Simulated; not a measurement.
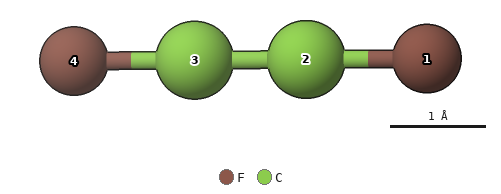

Figure 1. The structure as given in the input (ball-and-stick view, seen at a tilt; atoms are numbered from 1 in the order of the input). Bond lengths as drawn: C–C 1.18 Å and C–F 1.28 Å.

## Run report: C$_{2}$F$_{2}$, energy and gradient calculation

System: C$_{2}$F$_{2}$.
Method: HF/cc-pV(T+d)Z, RHF.

The geometry comes from this level: PBE0-D4/def2-TZVP. Figures and captions count atoms from 1; the log counts them from 0 in places.

The program's output:
```
Functional definition: HF
  name "HF"
  exchange = exact_x
  correlation = 0
804 factors; their error is unknown
mean field evaluation 1: about -7470.3329 eV, gradient 2.3e1 eV
mean field evaluation 2: about -7471.2358 eV, gradient 5.2e0 eV
mean field evaluation 4: about -7471.2958 eV, gradient 6.7e-1 eV
mean field evaluation 8: about -7471.3740 eV, gradient 5.8e-6 eV
mean field -7471.37401582 eV, -274.5679308022 hartree, gradient 1.5e-5 eV, S^2 0.000000; 0 other end points of the search recorded, 0 dependent functions left out
the calculation of the forces begins
reference -7471.37401582 eV, -274.5679308022 hartree; 15, 15 occupied and 105, 105 virtual orbitals, 804 factors
Total energy: -7471.37401582 eV, -274.5679308022 hartree
Atom 0 at    -0.136400     0.128000     1.852800 Å, force     0.066753    -0.063537    -0.824409 eV/Å
Atom 1 at    -0.033700     0.030200     0.583200 Å, force     0.171852    -0.163847    -2.129430 eV/Å
Atom 2 at     0.061400    -0.060400    -0.593400 Å, force    -0.171852     0.163847     2.129430 eV/Å
Atom 3 at     0.164100    -0.158200    -1.863000 Å, force    -0.066753     0.063537     0.824409 eV/Å
Dipole moment:     0.000000     0.000000     0.000000 e Å
```

This output came from the following input.

Input file:
```yaml
crystal:
  periodic: [false, false, false]
  atoms:
    - symbol: F
      position_ang: [-0.136400, 0.128000, 1.852800]
    - symbol: C
      position_ang: [-0.033700, 0.030200, 0.583200]
    - symbol: C
      position_ang: [0.061400, -0.060400, -0.593400]
    - symbol: F
      position_ang: [0.164100, -0.158200, -1.863000]
basis:
  gaussian: {orbitals: cc-pV_T+d_Z.json}
total_charge: 0
hamiltonian: {xc: hf, pseudopotentials: {relativity: none}}
accuracy: low
output: {forces: true}
```

Launch command:
```bash
dft run input.yaml --threads 1 --pin off --max-ram 2610MiB --events-out events.jsonl --progress --plain --runs-dir runs
```

Results in brief:

- outcome: converged
- total energy: −274.567931 hartree
- basis functions: 120
- largest force: 2.143 eV/Å
- SCF solution under orbital rotations: stable
- dipole moment: 0.00 D
- hardware: 1 thread of Arm Neoverse V1, 24 GiB of memory available, shared host
- wall time: 1.2 s
- peak memory: 0.16 GiB

Notes:

The input asks for low accuracy.
